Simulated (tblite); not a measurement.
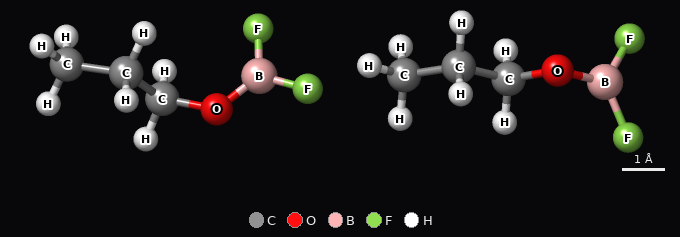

Two geometries of C3H7BF2O, drawn at one scale. One is the start of a relaxation, the other its converged end. The picture is a ball-and-stick view, seen at a tilt.

Method: tblite 0.8.0, GFN2-xTB geometry optimisation, gas phase. 

**Which of the two is the end point?**

The left one is the relaxed one. An F atom moves most after the best rigid fit: 1.49 Å. By element the largest moves are F 1.49 Å, O 1.07 Å, H 0.66 Å, C 0.59 Å, B 0.29 Å. Among the contacts that change: B–O 1.468 → 1.315 Å, B–F 1.450 → 1.320 Å, B–F 1.439 → 1.331 Å, C–O 1.392 → 1.425 Å. Bond angles that change, for instance: C–O–B 109.5° → 124.7°, O–C–H 111.4° → 106.0°, F–B–F 119.9° → 115.4°. Groups turn about B–O by about 90°, C–O by about 85°. The energy falls by 36.2 kcal/mol in 103 geometry steps.

Run time: the GFN2-xTB geometry optimisation behind this (14 atoms in its input) took 0.39 s on one thread of Arm Neoverse V2, with a peak memory of 0.18 GiB. The host was shared with other jobs, which can slow a run.
